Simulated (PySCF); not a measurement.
## Electronic structure of C$_{6}$H$_{7}$N (SMILES C#CCCCC#N) in real space

```yaml
atoms:
  - { symbol: C, position_ang: [-2.6358, 0.6227, 0.0432] }
  - { symbol: C, position_ang: [-1.7031, -0.1014, 0.2591] }
  - { symbol: C, position_ang: [-0.5499, -0.9550, 0.4903] }
  - { symbol: C, position_ang: [0.5496, -0.7484, -0.5515] }
  - { symbol: C, position_ang: [1.1141, 0.6720, -0.5470] }
  - { symbol: C, position_ang: [1.7627, 0.9971, 0.7139] }
  - { symbol: N, position_ang: [2.2685, 1.2212, 1.7217] }
  - { symbol: H, position_ang: [-3.4710, 1.2572, -0.1373] }
  - { symbol: H, position_ang: [-0.8668, -2.0018, 0.4800] }
  - { symbol: H, position_ang: [-0.1510, -0.7587, 1.4916] }
  - { symbol: H, position_ang: [1.3550, -1.4623, -0.3645] }
  - { symbol: H, position_ang: [0.1516, -0.9525, -1.5478] }
  - { symbol: H, position_ang: [1.8439, 0.7971, -1.3507] }
  - { symbol: H, position_ang: [0.3104, 1.3946, -0.7169] }
```

Geometry: PBE0-D3(BJ)/def2-TZVP.

Method: PBE0/pcSseg-2, SCF density, gas phase, non-relativistic (PySCF 2.14.0).

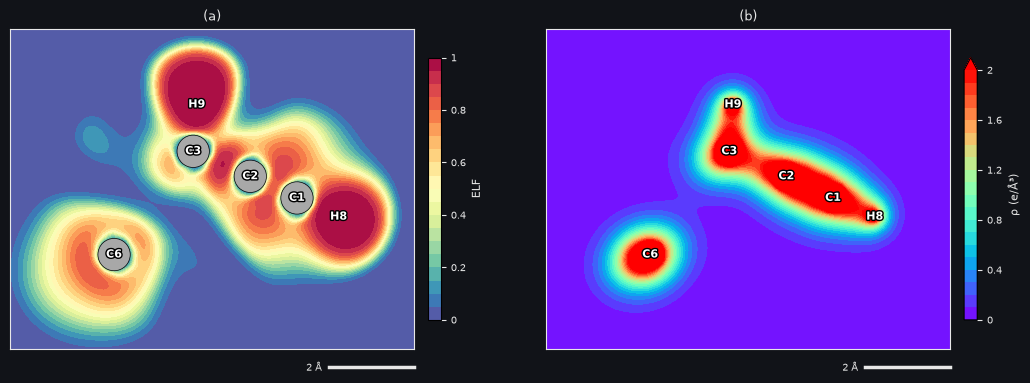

Figure 1. (a) ELF; (b) total electron density on the plane of atoms C2, C3 and H9. Grey discs cover the atomic cores in the ELF map.

Interpret the plot.

Atoms in the plane: C and H.
C–C (1.20 Å): the density is about 2.8 e/Å³ at the midpoint; the ELF peaks at about 0.85 between the atoms (a multiple bond).
C–H (1.06 Å): ρ is about 2.1 e/Å³ halfway; the ELF climbs to about 1 towards the hydrogen, as it does in any bond to H (an ordinary covalent bond to hydrogen).

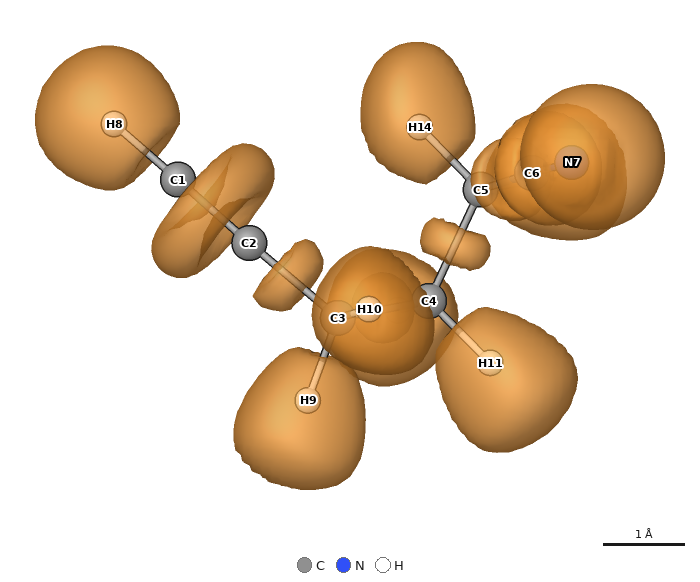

Figure 2. Isosurface of the ELF at 0.8 (orange), seen at a tilt. Only the valence region is drawn (cores and ρ < 0.01 e/Å³ removed).

Describe the localisation domains.

The surface consists of five regions between bonded C–C atoms (shared pairs), one region between bonded C–N atoms (shared pairs), seven regions around hydrogen nuclei and one lobe on N, pointing away from the bonds (lone pairs).


C–N (1.15 Å): the ELF peaks at about 0.85 between the atoms (a short, multiple covalent bond).

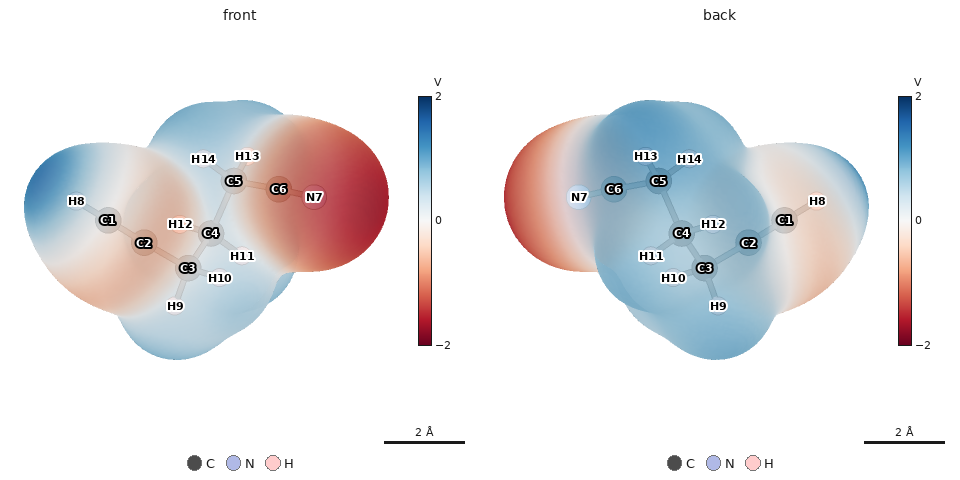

Figure 3. The molecular electrostatic potential painted on the density surface at 0.001 e/bohr³, seen from the front and from behind; the colour scale runs from red (negative) to blue (positive).

Where is the surface potential most negative and most positive?

The most negative region (about −1.7 V) lies over N7, the most positive (about +1.4 V) over H8. N7 is a likely acceptor of a hydrogen bond.

Timing: the PBE0/pcSseg-2 NMR shielding run behind this (14 atoms in its input) took 78 s on one thread of Intel Xeon Platinum 8375C, with a peak memory of 1.4 GiB. The host was shared with other jobs.
